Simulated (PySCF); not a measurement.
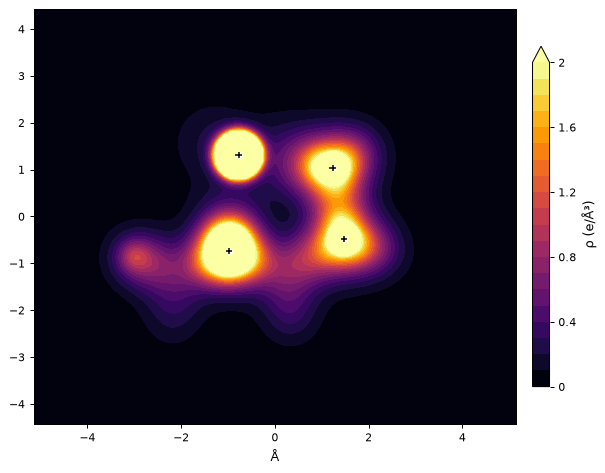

The electron density on a plane through atoms (crosses mark nuclei in the plane).

These are results of PBE0/pcSseg-1, SCF density, gas phase, non-relativistic in PySCF 2.14.0, not measurements.

Candidates:
A. C$_{3}$H$_{7}$FSi
B. C$_{5}$H$_{14}$AlN (SMILES C[N+]1(C)CC[CH2][AlH2-]1)

> Which candidate gave the map?

Candidate B: C$_{5}$H$_{14}$AlN on the plane of atoms N2, Al7 and C6, which holds N, C and Al. C–C (1.54 Å): ρ at the midpoint is about 1.6 e/Å³. C–Al (2.02 Å): the density is about 0.64 e/Å³ at the midpoint.

Cost: of two timed runs behind this (PBE0/pcSseg-1 NMR shielding), the shorter took 12 s of wall time and the longer 31 s, on one thread of Arm Neoverse V2. Shared hosts.
